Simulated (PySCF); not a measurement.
# C4H11NO2Si2: what the fields show

Input

```
{"job": {"kind": "nmr", "xc": "PBE0", "basis": "pcSseg-1"}, "charge": 0, "multiplicity": 1}
C     -2.147420    -0.850326    -0.869828
C     -1.651563     0.329275    -0.040386
C     -2.211200     1.651756    -0.552774
O     -0.246426     0.404663    -0.097822
Si     0.894661    -0.399984     0.691384
C      0.811116    -2.244517     0.348182
N      0.730761    -3.371759     0.161060
O      2.270057     0.152790     0.082783
Si     3.822518     0.413041    -0.303841
H     -3.232159    -0.900045    -0.839005
H     -1.737368    -1.779866    -0.482466
H     -1.825012    -0.734644    -1.901458
H     -1.953832     0.186511     1.007162
H     -3.294902     1.651690    -0.479857
H     -1.814450     2.474905     0.035293
H     -1.921382     1.795371    -1.590133
H      0.865273    -0.218472     2.138797
H      4.593408    -0.707178     0.231621
H      3.866592     0.479024    -1.761253
H      4.176181     1.678445     0.335481
```

Run with:

```sh
OMP_NUM_THREADS=1 python probes_run.py task.json out
```

Geometry: GFN2-xTB.

Method: PBE0/pcSseg-1, SCF density, gas phase, non-relativistic in PySCF.

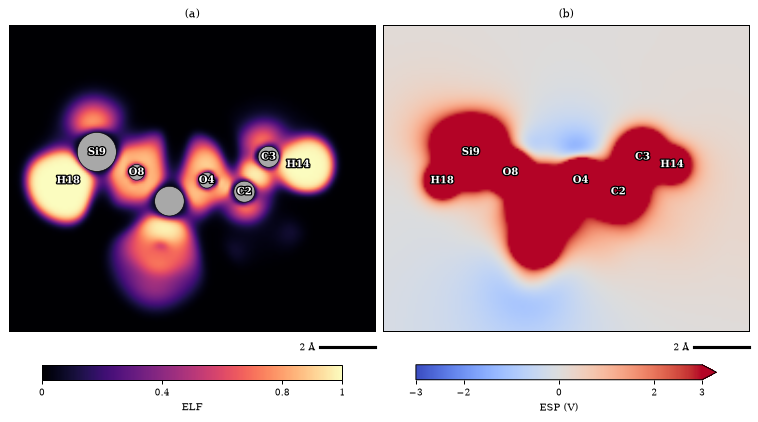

Figure 1. (a) electron localisation function; (b) molecular electrostatic potential on the plane of atoms C3, C2 and O4. Grey discs cover the atomic cores in the ELF map.

Q: What do the fields say about this system?

A: The section cuts through C, O, Si and H sites.
C–O (1.41 Å): the ELF peaks at about 0.90 between the atoms; a shared but strongly polarised pair.
C–C (1.52 Å): the ELF peaks at about 0.95 between the atoms, as expected for a covalent bond.
Si–O (1.62 Å): the ELF peaks at about 0.85 between the atoms: a short, strongly polar bond.
C–H (1.09 Å): the ELF climbs to about 1 towards the hydrogen, as it does in any bond to H: an ordinary covalent bond to hydrogen.
Si–H (1.46 Å): the ELF climbs to about 1 towards the hydrogen.
The ELF also peaks beside O4 and O8, away from the bonds: lone-pair regions.
In this plane, outside the dense part of the molecule, the potential is most negative (−1.4 V) near O4.

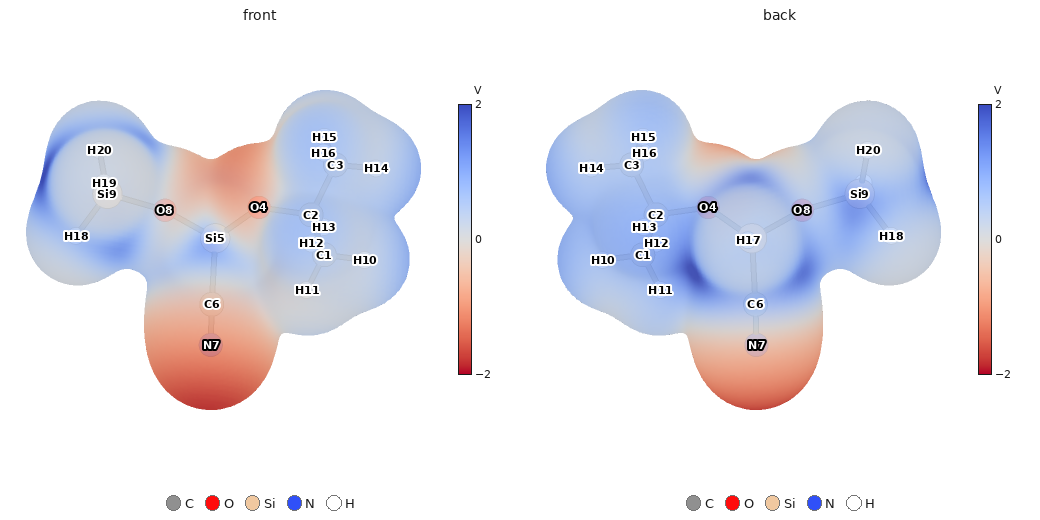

Figure 2. The molecular electrostatic potential painted on the density surface at 0.002 e/bohr³, seen from the front and from behind; red is negative and blue positive.

Q: Describe the electrostatic potential map.

A: The most negative region (about −1.7 V) lies over N7, the most positive (about +1.9 V) over Si5 and Si9. N7 is a likely acceptor of a hydrogen bond.

Timing: the PBE0/pcSseg-1 NMR shielding run behind this (20 atoms in its input) took 2 min (wall time) on one thread of AMD EPYC, with a peak memory of 1 GiB. The host was shared with other jobs, which can slow a run.
